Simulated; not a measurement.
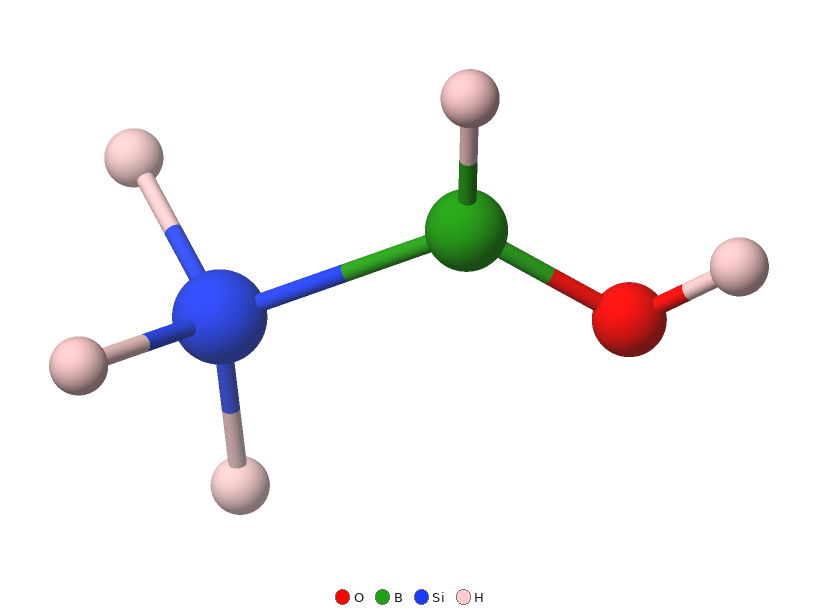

Simulated data, not a measurement (program: the program).

Rendered structure (ball-and-stick style).

What does the picture show?

The molecule is BH₅OSi. SMILES: `OB[SiH3]`. It has no ring. Among its groups: Si–H bond, B–H bond. Coordination: 1 O bent; 1 B trigonal planar; 1 Si tetrahedral.

Run time: the run behind this (8 atoms in its input) needed 22 s (wall time) on 2 threads of Arm Neoverse V1. The host was shared with other jobs. The program was a development build.
